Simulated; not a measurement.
**Molecular dynamics of WH5SF3 (part 1 of 5)**

System: WH5SF3.
Method: RKS PBE/def2-SVP.

It belongs to a series of runs on one base structure; here: dynamics from the highest image of the converged band. Figures and captions count atoms from 1; the log counts them from 0 in places.

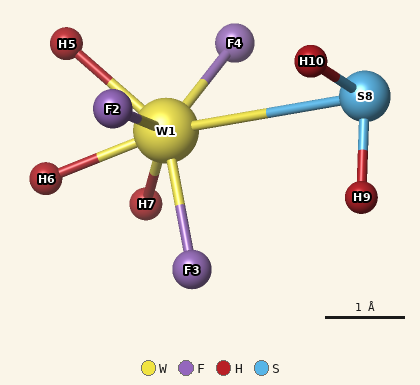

*The structure as given in the input (ball-and-stick view, seen at a tilt; atoms are numbered from 1 in the order of the input). Sticks mark near contacts.*

### Input
```yaml
crystal:
  periodic: [false, false, false]
  atoms:
    - { symbol: W, position_ang: [0.100496, 0.188414, 0.052068] }
    - { symbol: F, position_ang: [0.063072, -0.521443, 1.832936] }
    - { symbol: F, position_ang: [1.796064, -0.70338, -0.015665] }
    - { symbol: F, position_ang: [-0.575009, 1.764421, -0.718588] }
    - { symbol: H, position_ang: [-1.569679, -0.116223, 0.261462] }
    - { symbol: H, position_ang: [-0.477715, -1.328108, -0.343982] }
    - { symbol: H, position_ang: [0.157877, -0.290771, -1.590224] }
    - { symbol: S, position_ang: [1.810215, 2.166903, 1.45185] }
    - { symbol: H, position_ang: [2.859766, 1.298278, 1.387048] }
    - { symbol: H, position_ang: [1.424512, 1.67631, 2.664597] }
basis:
  gaussian: { orbitals: def2-SVP }
hamiltonian:
  xc: pbe
md:
  timestep: 0.5
  n_steps: 200
  ensemble: nve
  temperature: 300.0
  initial_velocities: maxwell_boltzmann
  seed: 3494
```

Run on 4 threads of Arm Neoverse V2, 24 GiB of memory available, shared host.

Launched with:
```bash
dft run input.yaml --threads 4 --pin off --max-ram 5120MiB --backend cpu --events-out ev --progress --plain --runs-dir out
```

### The program's output
```
Engine: dft, aarch64-unknown-linux-gnu
Functional definition: PBE
  parameter kappa = 0.804
  parameter beta = 0.06672455060314922
  exchange = pbe_x(kappa = kappa, mu = beta*pi^2/3)
  correlation = pbe_c(beta = beta)
1246 factors; their error is unknown
mean field evaluation 1: about -20868.0128 eV, gradient 5.8e1 eV
mean field evaluation 2: about -20773.8361 eV, gradient 2.4e2 eV
mean field evaluation 4: about -20873.1189 eV, gradient 2.5e1 eV
mean field evaluation 8: about -20874.1818 eV, gradient 2.5e-1 eV
mean field evaluation 16: about -20874.1015 eV, gradient 6.9e-4 eV
mean field -20874.10149761 eV, -767.1090810629 hartree, gradient 3.2e-5 eV, S^2 0.000000; 0 other end points of the search recorded, 0 dependent functions left out
the calculation of the forces begins
reference -20874.10156630 eV, -767.1090835874 hartree; 31, 31 occupied and 86, 86 virtual orbitals, 1246 factors
md step     0: t =     0.00 fs  T =   300.0 K  F+E_penalty+E_count = -20874.10149761 eV  E_kin = 0.310224 eV  conserved = -20873.79127361 eV  (31 SCF iters)
these checks for a lower state are left out or cut short: starts, cluster_reference, orbital_swaps, neighbouring_geometries, increment
1246 factors; their error is unknown
mean field -20874.09898080 eV, -767.1089885718 hartree, gradient 1.6e-5 eV, S^2 0.000000; 0 other end points of the search recorded, 0 dependent functions left out
the calculation of the forces begins
reference -20874.09904945 eV, -767.1089910947 hartree; 31, 31 occupied and 86, 86 virtual orbitals, 1246 factors
md step     1: t =     0.50 fs  T =   297.6 K  F+E_penalty+E_count = -20874.09898080 eV  E_kin = 0.307732 eV  conserved = -20873.79124877 eV  (33 SCF iters)
[... from here on the SCF iterations and repeated set-up lines of each step are left out, up to the last step ...]
md step     2: t =     1.00 fs  T =   290.9 K  F+E_penalty+E_count = -20874.09198446 eV  E_kin = 0.300792 eV  conserved = -20873.79119284 eV  (33 SCF iters)
md step     3: t =     1.50 fs  T =   280.7 K  F+E_penalty+E_count = -20874.08137215 eV  E_kin = 0.290256 eV  conserved = -20873.79111643 eV  (33 SCF iters)
md step     4: t =     2.00 fs  T =   268.2 K  F+E_penalty+E_count = -20874.06834225 eV  E_kin = 0.277311 eV  conserved = -20873.79103090 eV  (34 SCF iters)
md step     5: t =     2.50 fs  T =   254.6 K  F+E_penalty+E_count = -20874.05424616 eV  E_kin = 0.263299 eV  conserved = -20873.79094720 eV  (34 SCF iters)
md step     6: t =     3.00 fs  T =   241.3 K  F+E_penalty+E_count = -20874.04041474 eV  E_kin = 0.249540 eV  conserved = -20873.79087436 eV  (34 SCF iters)
md step     7: t =     3.50 fs  T =   229.4 K  F+E_penalty+E_count = -20874.02801219 eV  E_kin = 0.237193 eV  conserved = -20873.79081907 eV  (33 SCF iters)
md step     8: t =     4.00 fs  T =   219.7 K  F+E_penalty+E_count = -20874.01792627 eV  E_kin = 0.227141 eV  conserved = -20873.79078557 eV  (34 SCF iters)
md step     9: t =     4.50 fs  T =   212.7 K  F+E_penalty+E_count = -20874.01069781 eV  E_kin = 0.219922 eV  conserved = -20873.79077577 eV  (34 SCF iters)
md step    10: t =     5.00 fs  T =   208.6 K  F+E_penalty+E_count = -20874.00648827 eV  E_kin = 0.215698 eV  conserved = -20873.79078993 eV  (33 SCF iters)
md step    11: t =     5.50 fs  T =   207.2 K  F+E_penalty+E_count = -20874.00507962 eV  E_kin = 0.214254 eV  conserved = -20873.79082543 eV  (33 SCF iters)
md step    12: t =     6.00 fs  T =   207.9 K  F+E_penalty+E_count = -20874.00590813 eV  E_kin = 0.215029 eV  conserved = -20873.79087910 eV  (33 SCF iters)
md step    13: t =     6.50 fs  T =   210.0 K  F+E_penalty+E_count = -20874.00812230 eV  E_kin = 0.217177 eV  conserved = -20873.79094572 eV  (33 SCF iters)
md step    14: t =     7.00 fs  T =   212.4 K  F+E_penalty+E_count = -20874.01066997 eV  E_kin = 0.219651 eV  conserved = -20873.79101852 eV  (33 SCF iters)
md step    15: t =     7.50 fs  T =   214.0 K  F+E_penalty+E_count = -20874.01241139 eV  E_kin = 0.221323 eV  conserved = -20873.79108878 eV  (33 SCF iters)
md step    16: t =     8.00 fs  T =   213.8 K  F+E_penalty+E_count = -20874.01225873 eV  E_kin = 0.221112 eV  conserved = -20873.79114687 eV  (33 SCF iters)
md step    17: t =     8.50 fs  T =   211.0 K  F+E_penalty+E_count = -20874.00933264 eV  E_kin = 0.218150 eV  conserved = -20873.79118241 eV  (33 SCF iters)
md step    18: t =     9.00 fs  T =   205.0 K  F+E_penalty+E_count = -20874.00312329 eV  E_kin = 0.211937 eV  conserved = -20873.79118642 eV  (32 SCF iters)
md step    19: t =     9.50 fs  T =   195.8 K  F+E_penalty+E_count = -20873.99362774 eV  E_kin = 0.202475 eV  conserved = -20873.79115310 eV  (33 SCF iters)
md step    20: t =    10.00 fs  T =   184.1 K  F+E_penalty+E_count = -20873.98143136 eV  E_kin = 0.190348 eV  conserved = -20873.79108296 eV  (33 SCF iters)
md step    21: t =    10.50 fs  T =   170.9 K  F+E_penalty+E_count = -20873.96769377 eV  E_kin = 0.176710 eV  conserved = -20873.79098371 eV  (33 SCF iters)
md step    22: t =    11.00 fs  T =   157.8 K  F+E_penalty+E_count = -20873.95401761 eV  E_kin = 0.163146 eV  conserved = -20873.79087125 eV  (33 SCF iters)
md step    23: t =    11.50 fs  T =   146.4 K  F+E_penalty+E_count = -20873.94219769 eV  E_kin = 0.151431 eV  conserved = -20873.79076670 eV  (33 SCF iters)
md step    24: t =    12.00 fs  T =   138.5 K  F+E_penalty+E_count = -20873.93389068 eV  E_kin = 0.143199 eV  conserved = -20873.79069172 eV  (33 SCF iters)
md step    25: t =    12.50 fs  T =   135.0 K  F+E_penalty+E_count = -20873.93027776 eV  E_kin = 0.139615 eV  conserved = -20873.79066312 eV  (33 SCF iters)
md step    26: t =    13.00 fs  T =   136.5 K  F+E_penalty+E_count = -20873.93180747 eV  E_kin = 0.141120 eV  conserved = -20873.79068758 eV  (33 SCF iters)
md step    27: t =    13.50 fs  T =   142.5 K  F+E_penalty+E_count = -20873.93809373 eV  E_kin = 0.147334 eV  conserved = -20873.79075968 eV  (34 SCF iters)
md step    28: t =    14.00 fs  T =   152.0 K  F+E_penalty+E_count = -20873.94799841 eV  E_kin = 0.157135 eV  conserved = -20873.79086377 eV  (34 SCF iters)
md step    29: t =    14.50 fs  T =   163.3 K  F+E_penalty+E_count = -20873.95987224 eV  E_kin = 0.168894 eV  conserved = -20873.79097856 eV  (35 SCF iters)
md step    30: t =    15.00 fs  T =   174.8 K  F+E_penalty+E_count = -20873.97188427 eV  E_kin = 0.180801 eV  conserved = -20873.79108286 eV  (33 SCF iters)
md step    31: t =    15.50 fs  T =   184.9 K  F+E_penalty+E_count = -20873.98235319 eV  E_kin = 0.191193 eV  conserved = -20873.79116023 eV  (33 SCF iters)
md step    32: t =    16.00 fs  T =   192.3 K  F+E_penalty+E_count = -20873.99000843 eV  E_kin = 0.198807 eV  conserved = -20873.79120152 eV  (33 SCF iters)
md step    33: t =    16.50 fs  T =   196.2 K  F+E_penalty+E_count = -20873.99414092 eV  E_kin = 0.202936 eV  conserved = -20873.79120526 eV  (33 SCF iters)
md step    34: t =    17.00 fs  T =   196.8 K  F+E_penalty+E_count = -20873.99463760 eV  E_kin = 0.203462 eV  conserved = -20873.79117515 eV  (33 SCF iters)
md step    35: t =    17.50 fs  T =   194.2 K  F+E_penalty+E_count = -20873.99192385 eV  E_kin = 0.200804 eV  conserved = -20873.79111947 eV  (33 SCF iters)
md step    36: t =    18.00 fs  T =   189.3 K  F+E_penalty+E_count = -20873.98684118 eV  E_kin = 0.195793 eV  conserved = -20873.79104797 eV  (33 SCF iters)
md step    37: t =    18.50 fs  T =   183.3 K  F+E_penalty+E_count = -20873.98049595 eV  E_kin = 0.189525 eV  conserved = -20873.79097059 eV  (33 SCF iters)
md step    38: t =    19.00 fs  T =   177.2 K  F+E_penalty+E_count = -20873.97410257 eV  E_kin = 0.183206 eV  conserved = -20873.79089616 eV  (32 SCF iters)
md step    39: t =    19.50 fs  T =   172.1 K  F+E_penalty+E_count = -20873.96883865 eV  E_kin = 0.178006 eV  conserved = -20873.79083224 eV  (34 SCF iters)
md step    40: t =    20.00 fs  T =   169.2 K  F+E_penalty+E_count = -20873.96572049 eV  E_kin = 0.174936 eV  conserved = -20873.79078495 eV  (34 SCF iters)
md step    41: t =    20.50 fs  T =   169.0 K  F+E_penalty+E_count = -20873.96550337 eV  E_kin = 0.174745 eV  conserved = -20873.79075857 eV  (33 SCF iters)
md step    42: t =    21.00 fs  T =   172.0 K  F+E_penalty+E_count = -20873.96860986 eV  E_kin = 0.177854 eV  conserved = -20873.79075572 eV  (33 SCF iters)
md step    43: t =    21.50 fs  T =   178.2 K  F+E_penalty+E_count = -20873.97508723 eV  E_kin = 0.184310 eV  conserved = -20873.79077706 eV  (33 SCF iters)
md step    44: t =    22.00 fs  T =   187.4 K  F+E_penalty+E_count = -20873.98459700 eV  E_kin = 0.193776 eV  conserved = -20873.79082111 eV  (33 SCF iters)
md step    45: t =    22.50 fs  T =   198.8 K  F+E_penalty+E_count = -20873.99644002 eV  E_kin = 0.205556 eV  conserved = -20873.79088399 eV  (34 SCF iters)
md step    46: t =    23.00 fs  T =   211.5 K  F+E_penalty+E_count = -20874.00962052 eV  E_kin = 0.218661 eV  conserved = -20873.79095948 eV  (34 SCF iters)
md step    47: t =    23.50 fs  T =   224.3 K  F+E_penalty+E_count = -20874.02295035 eV  E_kin = 0.231912 eV  conserved = -20873.79103867 eV  (33 SCF iters)
md step    48: t =    24.00 fs  T =   236.0 K  F+E_penalty+E_count = -20874.03519247 eV  E_kin = 0.244082 eV  conserved = -20873.79111073 eV  (33 SCF iters)
md step    49: t =    24.50 fs  T =   245.7 K  F+E_penalty+E_count = -20874.04523384 eV  E_kin = 0.254070 eV  conserved = -20873.79116394 eV  (33 SCF iters)
md step    50: t =    25.00 fs  T =   252.5 K  F+E_penalty+E_count = -20874.05226885 eV  E_kin = 0.261081 eV  conserved = -20873.79118747 eV  (33 SCF iters)
md step    51: t =    25.50 fs  T =   256.1 K  F+E_penalty+E_count = -20874.05596423 eV  E_kin = 0.264790 eV  conserved = -20873.79117438 eV  (33 SCF iters)
md step    52: t =    26.00 fs  T =   256.7 K  F+E_penalty+E_count = -20874.05656450 eV  E_kin = 0.265441 eV  conserved = -20873.79112304 eV  (33 SCF iters)
md step    53: t =    26.50 fs  T =   255.2 K  F+E_penalty+E_count = -20874.05490409 eV  E_kin = 0.263863 eV  conserved = -20873.79104081 eV  (33 SCF iters)
md step    54: t =    27.00 fs  T =   252.7 K  F+E_penalty+E_count = -20874.05229374 eV  E_kin = 0.261351 eV  conserved = -20873.79094226 eV  (33 SCF iters)
md step    55: t =    27.50 fs  T =   250.9 K  F+E_penalty+E_count = -20874.05028953 eV  E_kin = 0.259442 eV  conserved = -20873.79084728 eV  (33 SCF iters)
md step    56: t =    28.00 fs  T =   251.0 K  F+E_penalty+E_count = -20874.05038111 eV  E_kin = 0.259604 eV  conserved = -20873.79077666 eV  (33 SCF iters)
md step    57: t =    28.50 fs  T =   254.3 K  F+E_penalty+E_count = -20874.05367131 eV  E_kin = 0.262925 eV  conserved = -20873.79074677 eV  (33 SCF iters)
md step    58: t =    29.00 fs  T =   261.0 K  F+E_penalty+E_count = -20874.06062920 eV  E_kin = 0.269866 eV  conserved = -20873.79076366 eV  (31 SCF iters)
md step    59: t =    29.50 fs  T =   270.9 K  F+E_penalty+E_count = -20874.07098819 eV  E_kin = 0.280164 eV  conserved = -20873.79082371 eV  (33 SCF iters)
md step    60: t =    30.00 fs  T =   283.2 K  F+E_penalty+E_count = -20874.08380619 eV  E_kin = 0.292892 eV  conserved = -20873.79091380 eV  (33 SCF iters)
md step    61: t =    30.50 fs  T =   296.5 K  F+E_penalty+E_count = -20874.09766847 eV  E_kin = 0.306653 eV  conserved = -20873.79101566 eV  (33 SCF iters)
md step    62: t =    31.00 fs  T =   309.3 K  F+E_penalty+E_count = -20874.11097100 eV  E_kin = 0.319860 eV  conserved = -20873.79111069 eV  (33 SCF iters)
md step    63: t =    31.50 fs  T =   320.1 K  F+E_penalty+E_count = -20874.12221169 eV  E_kin = 0.331028 eV  conserved = -20873.79118371 eV  (32 SCF iters)
md step    64: t =    32.00 fs  T =   327.8 K  F+E_penalty+E_count = -20874.13022969 eV  E_kin = 0.339004 eV  conserved = -20873.79122540 eV  (33 SCF iters)
md step    65: t =    32.50 fs  T =   331.8 K  F+E_penalty+E_count = -20874.13435587 eV  E_kin = 0.343123 eV  conserved = -20873.79123270 eV  (33 SCF iters)
md step    66: t =    33.00 fs  T =   331.9 K  F+E_penalty+E_count = -20874.13446505 eV  E_kin = 0.343257 eV  conserved = -20873.79120811 eV  (33 SCF iters)
md step    67: t =    33.50 fs  T =   328.6 K  F+E_penalty+E_count = -20874.13094051 eV  E_kin = 0.339782 eV  conserved = -20873.79115828 eV  (33 SCF iters)
md step    68: t =    34.00 fs  T =   322.5 K  F+E_penalty+E_count = -20874.12457357 eV  E_kin = 0.333482 eV  conserved = -20873.79109201 eV  (33 SCF iters)
md step    69: t =    34.50 fs  T =   314.7 K  F+E_penalty+E_count = -20874.11642534 eV  E_kin = 0.325407 eV  conserved = -20873.79101841 eV  (33 SCF iters)
md step    70: t =    35.00 fs  T =   306.3 K  F+E_penalty+E_count = -20874.10767709 eV  E_kin = 0.316730 eV  conserved = -20873.79094709 eV  (34 SCF iters)
md step    71: t =    35.50 fs  T =   298.4 K  F+E_penalty+E_count = -20874.09948379 eV  E_kin = 0.308599 eV  conserved = -20873.79088486 eV  (34 SCF iters)
md step    72: t =    36.00 fs  T =   292.1 K  F+E_penalty+E_count = -20874.09285310 eV  E_kin = 0.302015 eV  conserved = -20873.79083795 eV  (35 SCF iters)
md step    73: t =    36.50 fs  T =   287.9 K  F+E_penalty+E_count = -20874.08854829 eV  E_kin = 0.297738 eV  conserved = -20873.79081028 eV  (33 SCF iters)
md step    74: t =    37.00 fs  T =   286.5 K  F+E_penalty+E_count = -20874.08702441 eV  E_kin = 0.296221 eV  conserved = -20873.79080386 eV  (33 SCF iters)
md step    75: t =    37.50 fs  T =   287.8 K  F+E_penalty+E_count = -20874.08839560 eV  E_kin = 0.297577 eV  conserved = -20873.79081880 eV  (33 SCF iters)
md step    76: t =    38.00 fs  T =   291.6 K  F+E_penalty+E_count = -20874.09243323 eV  E_kin = 0.301580 eV  conserved = -20873.79085348 eV  (33 SCF iters)
md step    77: t =    38.50 fs  T =   297.5 K  F+E_penalty+E_count = -20874.09859362 eV  E_kin = 0.307689 eV  conserved = -20873.79090453 eV  (32 SCF iters)
md step    78: t =    39.00 fs  T =   304.7 K  F+E_penalty+E_count = -20874.10607489 eV  E_kin = 0.315108 eV  conserved = -20873.79096659 eV  (33 SCF iters)
md step    79: t =    39.50 fs  T =   312.2 K  F+E_penalty+E_count = -20874.11390408 eV  E_kin = 0.322871 eV  conserved = -20873.79103300 eV  (33 SCF iters)
md step    80: t =    40.00 fs  T =   319.1 K  F+E_penalty+E_count = -20874.12105098 eV  E_kin = 0.329956 eV  conserved = -20873.79109492 eV  (33 SCF iters)
md step    81: t =    40.50 fs  T =   324.4 K  F+E_penalty+E_count = -20874.12656789 eV  E_kin = 0.335425 eV  conserved = -20873.79114278 eV  (33 SCF iters)
md step    82: t =    41.00 fs  T =   327.4 K  F+E_penalty+E_count = -20874.12974150 eV  E_kin = 0.338574 eV  conserved = -20873.79116709 eV  (33 SCF iters)
md step    83: t =    41.50 fs  T =   327.9 K  F+E_penalty+E_count = -20874.13023880 eV  E_kin = 0.339078 eV  conserved = -20873.79116058 eV  (33 SCF iters)
md step    84: t =    42.00 fs  T =   326.0 K  F+E_penalty+E_count = -20874.12821682 eV  E_kin = 0.337096 eV  conserved = -20873.79112043 eV  (33 SCF iters)
md step    85: t =    42.50 fs  T =   322.3 K  F+E_penalty+E_count = -20874.12436258 eV  E_kin = 0.333313 eV  conserved = -20873.79104977 eV  (33 SCF iters)
md step    86: t =    43.00 fs  T =   318.0 K  F+E_penalty+E_count = -20874.11983672 eV  E_kin = 0.328878 eV  conserved = -20873.79095867 eV  (33 SCF iters)
md step    87: t =    43.50 fs  T =   314.5 K  F+E_penalty+E_count = -20874.11611061 eV  E_kin = 0.325248 eV  conserved = -20873.79086289 eV  (33 SCF iters)
md step    88: t =    44.00 fs  T =   313.3 K  F+E_penalty+E_count = -20874.11471811 eV  E_kin = 0.323937 eV  conserved = -20873.79078062 eV  (33 SCF iters)
md step    89: t =    44.50 fs  T =   315.5 K  F+E_penalty+E_count = -20874.11697162 eV  E_kin = 0.326244 eV  conserved = -20873.79072796 eV  (33 SCF iters)
md step    90: t =    45.00 fs  T =   322.0 K  F+E_penalty+E_count = -20874.12371051 eV  E_kin = 0.332995 eV  conserved = -20873.79071503 eV  (33 SCF iters)
md step    91: t =    45.50 fs  T =   333.0 K  F+E_penalty+E_count = -20874.13514361 eV  E_kin = 0.344400 eV  conserved = -20873.79074340 eV  (33 SCF iters)
md step    92: t =    46.00 fs  T =   348.2 K  F+E_penalty+E_count = -20874.15082231 eV  E_kin = 0.360016 eV  conserved = -20873.79080637 eV  (33 SCF iters)
md step    93: t =    46.50 fs  T =   366.4 K  F+E_penalty+E_count = -20874.16974287 eV  E_kin = 0.378852 eV  conserved = -20873.79089118 eV  (33 SCF iters)
md step    94: t =    47.00 fs  T =   386.4 K  F+E_penalty+E_count = -20874.19054420 eV  E_kin = 0.399562 eV  conserved = -20873.79098241 eV  (33 SCF iters)
md step    95: t =    47.50 fs  T =   406.8 K  F+E_penalty+E_count = -20874.21174960 eV  E_kin = 0.420684 eV  conserved = -20873.79106532 eV  (33 SCF iters)
md step    96: t =    48.00 fs  T =   426.3 K  F+E_penalty+E_count = -20874.23200056 eV  E_kin = 0.440872 eV  conserved = -20873.79112846 eV  (33 SCF iters)
md step    97: t =    48.50 fs  T =   443.9 K  F+E_penalty+E_count = -20874.25024222 eV  E_kin = 0.459077 eV  conserved = -20873.79116488 eV  (32 SCF iters)
md step    98: t =    49.00 fs  T =   459.0 K  F+E_penalty+E_count = -20874.26583862 eV  E_kin = 0.474666 eV  conserved = -20873.79117254 eV  (33 SCF iters)
md step    99: t =    49.50 fs  T =   471.4 K  F+E_penalty+E_count = -20874.27861150 eV  E_kin = 0.487458 eV  conserved = -20873.79115328 eV  (33 SCF iters)
md step   100: t =    50.00 fs  T =   481.3 K  F+E_penalty+E_count = -20874.28881299 eV  E_kin = 0.497700 eV  conserved = -20873.79111274 eV  (33 SCF iters)
md step   101: t =    50.50 fs  T =   489.3 K  F+E_penalty+E_count = -20874.29704456 eV  E_kin = 0.505986 eV  conserved = -20873.79105831 eV  (33 SCF iters)
md step   102: t =    51.00 fs  T =   496.2 K  F+E_penalty+E_count = -20874.30414358 eV  E_kin = 0.513146 eV  conserved = -20873.79099768 eV  (33 SCF iters)
md step   103: t =    51.50 fs  T =   503.0 K  F+E_penalty+E_count = -20874.31105618 eV  E_kin = 0.520117 eV  conserved = -20873.79093907 eV  (33 SCF iters)
md step   104: t =    52.00 fs  T =   510.4 K  F+E_penalty+E_count = -20874.31870722 eV  E_kin = 0.527818 eV  conserved = -20873.79088955 eV  (33 SCF iters)
md step   105: t =    52.50 fs  T =   519.3 K  F+E_penalty+E_count = -20874.32788192 eV  E_kin = 0.537027 eV  conserved = -20873.79085496 eV  (33 SCF iters)
md step   106: t =    53.00 fs  T =   530.2 K  F+E_penalty+E_count = -20874.33912665 eV  E_kin = 0.548286 eV  conserved = -20873.79084071 eV  (33 SCF iters)
md step   107: t =    53.50 fs  T =   543.3 K  F+E_penalty+E_count = -20874.35267116 eV  E_kin = 0.561822 eV  conserved = -20873.79084911 eV  (33 SCF iters)
md step   108: t =    54.00 fs  T =   558.5 K  F+E_penalty+E_count = -20874.36838551 eV  E_kin = 0.577505 eV  conserved = -20873.79088081 eV  (33 SCF iters)
md step   109: t =    54.50 fs  T =   575.2 K  F+E_penalty+E_count = -20874.38577049 eV  E_kin = 0.594837 eV  conserved = -20873.79093399 eV  (32 SCF iters)
md step   110: t =    55.00 fs  T =   592.8 K  F+E_penalty+E_count = -20874.40398851 eV  E_kin = 0.612984 eV  conserved = -20873.79100416 eV  (33 SCF iters)
md step   111: t =    55.50 fs  T =   610.1 K  F+E_penalty+E_count = -20874.42193668 eV  E_kin = 0.630852 eV  conserved = -20873.79108436 eV  (33 SCF iters)
md step   112: t =    56.00 fs  T =   625.9 K  F+E_penalty+E_count = -20874.43836054 eV  E_kin = 0.647195 eV  conserved = -20873.79116505 eV  (33 SCF iters)
md step   113: t =    56.50 fs  T =   639.0 K  F+E_penalty+E_count = -20874.45200411 eV  E_kin = 0.660768 eV  conserved = -20873.79123586 eV  (33 SCF iters)
```

Time and hardware: the PBE/def2-SVP dynamics run behind this (10 atoms in its input) took 5.1 min of wall time on 4 threads of Arm Neoverse V2. The machine was shared, so the time is rough. The program was a development build.
